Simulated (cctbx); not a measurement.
# What bonding does to the structure factors of Li₃TiCl₆

Li₃TiCl₆ in the cubic space group Fm3̄m; a = 9.753 Å. Static structure factors of the conventional cell, from a PBE density from GPAW (a 550 eV cutoff and 4 × 4 × 4 k-points), are set against those of free spherical atoms at the same places. The geometry is the one relaxed with PBE. The right panel gives the relative changes of the structure factors for X-rays and for electrons, without the weakest reflections.

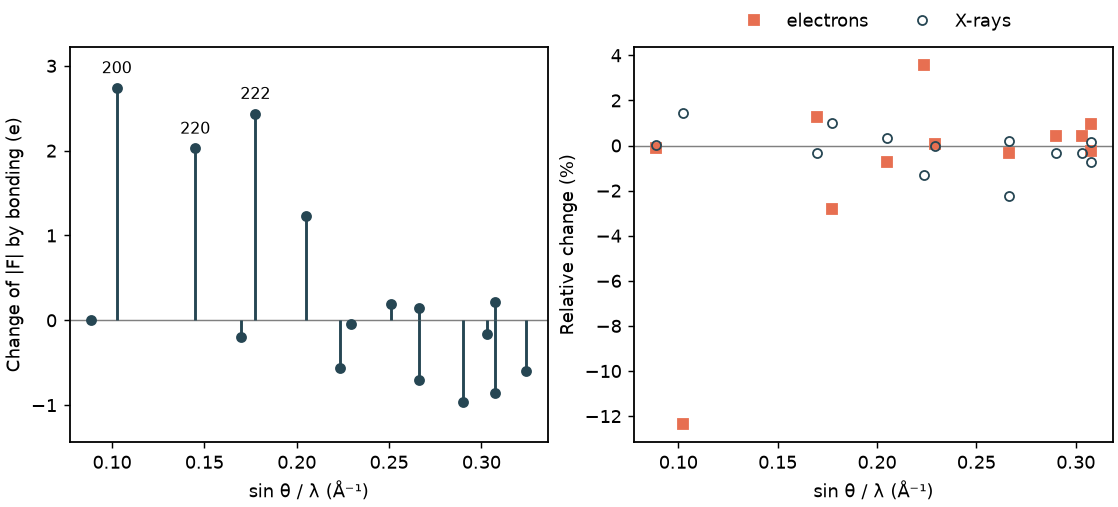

Among the reflections shown the largest change is on 200: |F| goes from 190.01 to 192.75 e, a change of +1.4 %. Electrons feel the nuclei and the electrons together, and at low angles the two nearly cancel, so the same change of density weighs more: for electrons the structure factor of 200 changes by −12.4 %, for X-rays by 1.4 %.

| reflection | d (Å) | free atoms (e) | crystal (e) | change (e) |
| --- | --- | --- | --- | --- |
| 111 | 5.631 | 79.59 | 79.60 | 0.004 |
| 200 | 4.877 | 190.01 | 192.75 | 2.740 |
| 220 | 3.448 | 15.64 | 17.67 | 2.027 |
| 311 | 2.941 | 57.88 | 57.69 | −0.191 |
| 222 | 2.815 | 244.85 | 247.29 | 2.437 |
| 400 | 2.438 | 368.16 | 369.39 | 1.230 |
| 331 | 2.237 | 43.08 | 42.52 | −0.565 |
| 420 | 2.181 | 142.93 | 142.88 | −0.042 |

The structure is taken as given: this run doesn't tell whether it is the form that the compound takes at room conditions.

Unless a measurement is named, the values are calculated.

Wall times in the study that this comes from, which may hold more runs than are used here (Li3TiCl6), on shared hosts:

| program | run | level | atoms | k-mesh | cutoff | hardware | wall time |
| --- | --- | --- | --- | --- | --- | --- | --- |
| GPAW | SCF and density | PBE | 10 | 4×4×4 | 550 eV | 4 MPI ranks of Arm Neoverse V2 | 19 s |
| cctbx | structure factors | – | – | – | – | 1 thread of Arm Neoverse V2 | 0.3 s |

Each time is that of one step. Some steps read the files of earlier runs, which need not all be listed here.
